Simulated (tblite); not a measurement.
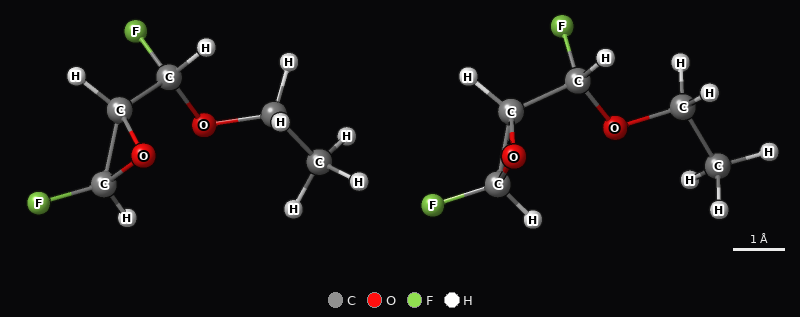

Two geometries of C₅H₈F₂O₂, drawn at one scale. One is the start of a relaxation, the other its converged end. The picture is a ball-and-stick view, seen at a tilt.

Theory: GFN2-xTB geometry optimisation, gas phase in tblite. 

### Which of the two is the end point?

The right one is the relaxed one. Over 129 geometry steps the energy falls by 64.6 kJ/mol. The largest move after the best rigid fit is that of an H atom, 1.41 Å. By element the largest moves are H 1.41 Å, F 0.70 Å, O 0.58 Å, C 0.45 Å. Among the contacts that change: C–O 1.407 → 1.361 Å, C–F 1.395 → 1.350 Å, C–H 1.129 → 1.086 Å, C–C 1.498 → 1.461 Å. Bond angles that change, for instance: C–O–C 105.5° → 115.0°, H–C–H 103.4° → 109.3°, C–C–O 112.7° → 107.9°. Groups turn about C–O by about 50°, C–C by about 40°. The run took 0.65 s on 1 thread of Arm Neoverse V2, with other jobs on the host.
